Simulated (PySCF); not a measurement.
**C₄N₄OW (charge −1, doublet): density, localisation and related maps**

The calculation's input:

```
mol = gto.M(atom='''
W     -0.28645     0.00009     0.07242
O     -1.26876     0.00106     1.45495
C     -1.50808     0.00022    -1.66784
N     -2.20979     0.00055    -2.60637
C      1.74733    -0.00071     0.68069
N      2.85813    -0.00136     1.05381
C      0.13052     2.00158    -0.50292
N      0.34432     3.11668    -0.79326
C      0.12928    -2.00201    -0.50155
N      0.34629    -3.11610    -0.79309''',
    basis={'W': 'def2-SVP', 'O': 'def2-SVP', 'C': 'def2-SVP', 'N': 'def2-SVP'},
    ecp={'W': 'def2-SVP'},
    charge=-1, spin=1)
mf = dft.UKS(mol, xc='R2SCAN')
mf.grids.atom_grid = (75, 302)  # f atoms: at least (60, 302), unpruned
mf = mf.density_fit()  # W def2-universal-JKFIT, O def2-universal-JKFIT, C def2-universal-JKFIT, N def2-universal-JKFIT
mf.conv_tol = 1e-09; mf.max_cycle = 55
mf.kernel(dm0)
```

Run with:

```sh
OMP_NUM_THREADS=4 python run.py
```

Core potentials replace the inner electrons of W.

Method: UKS r2SCAN, W def2-SVP with ECP60, O def2-SVP, C def2-SVP, N def2-SVP; non-relativistic Hamiltonian with scalar-relativistic core potentials where named; density fitting (PySCF 2.14.0).

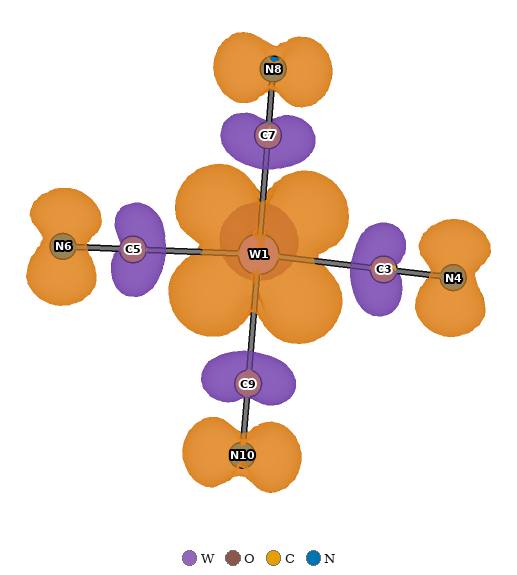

Figure 1. Isosurfaces of the spin density (α minus β) at +0.02 (orange) and −0.02 e/Å³ (purple), seen across its widest extent.

Question: Which atoms carry the spin?

Answer: The unpaired spin (1 electron) lies mostly on W1 (about 0.7), N4 (about 0.1), N8 (about 0.1), N6 (about 0.1) and N10 (about 0.1), in electrons by Hirshfeld's partition, with opposite, polarisation-induced spin on O2.

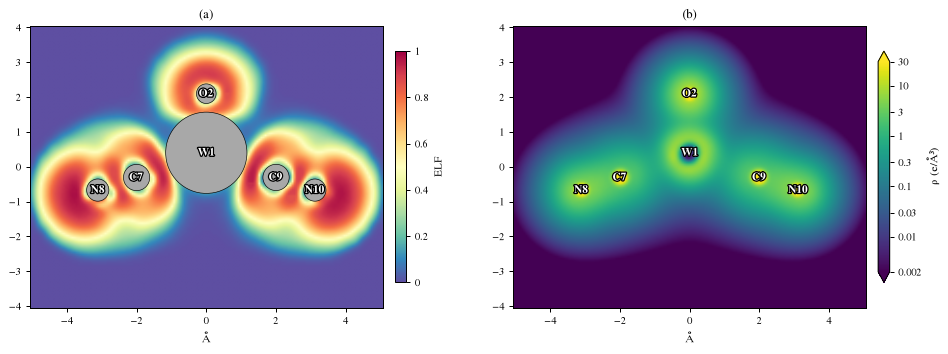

Figure 2. (a) electron localisation function; (b) electron density on the plane of atoms C7, W1 and C9. Grey discs cover the atomic cores in the ELF map.

Question: Read the bonding off the picture.

Answer: The section cuts through W, O, C and N sites.
C–N (1.17 Å): ρ at the midpoint is about 3.5 e/Å³; the ELF peaks at about 0.85 between the atoms; a short, multiple covalent bond.
W–O (1.70 Å): ρ is about 1.9 e/Å³ halfway; the ELF peaks at about 0.75 in the valence shell of O, 0.5 Å from its nucleus, and drops to about 0.45 between the two atoms.
C–W (2.12 Å): ρ at the midpoint is about 0.78 e/Å³; the ELF peaks at about 0.95 in the valence shell of C, 0.7 Å from its nucleus, and is about 0.35 at the midpoint.
The ELF also peaks beside N8 and N10, away from the bonds: non-bonding electrons, paired or unpaired.

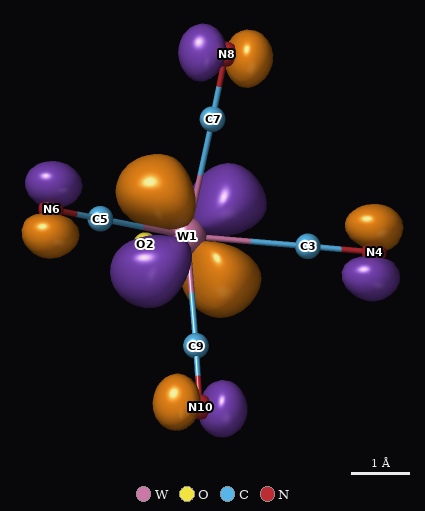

Figure 3. The LUMO (β) at ±0.15 Å⁻³ᐟ² (orange and purple are the two phases), seen at a tilt.

Question: Describe this orbital and give its energy.

Answer: It lies mainly on W1 (about 55 %), N4 (about 5 %), N8 (about 5 %), N6 (about 5 %) and N10 (about 5 %). Its energy is −1.45 eV.

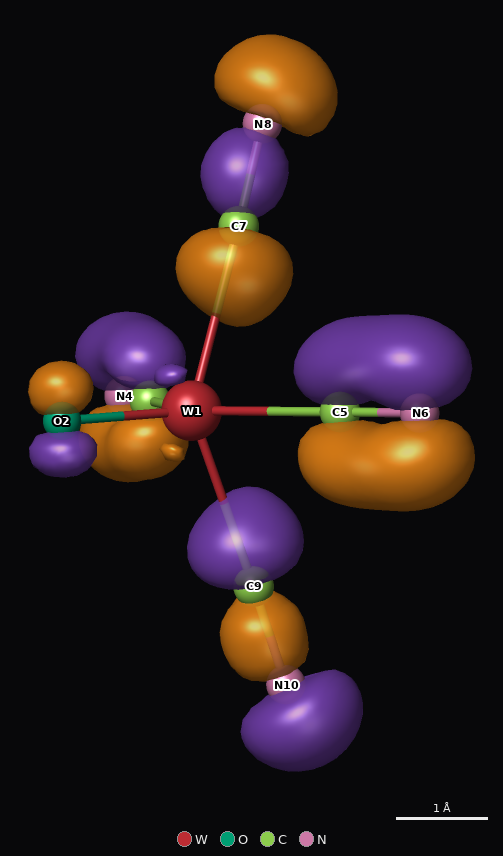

Figure 4. The HOMO (β) at ±0.15 Å⁻³ᐟ² (orange and purple are the two phases), seen at an oblique angle.

Question: What is the character of this orbital?

Answer: By Hirshfeld shares it lies mainly on N4 (about 15 %), N6 (about 15 %), N8 (about 15 %), N10 (about 15 %), C5 (about 10 %), C7 (about 10 %), C9 (about 10 %) and C3 (about 10 %). It is one of a degenerate set, so its orientation is arbitrary. Its energy is −4.75 eV.

Run time: the PySCF run behind this (10 atoms in its input) needed 2.1 min on 4 threads of Intel Xeon 6975P-C (Granite Rapids). The host was shared with other jobs.
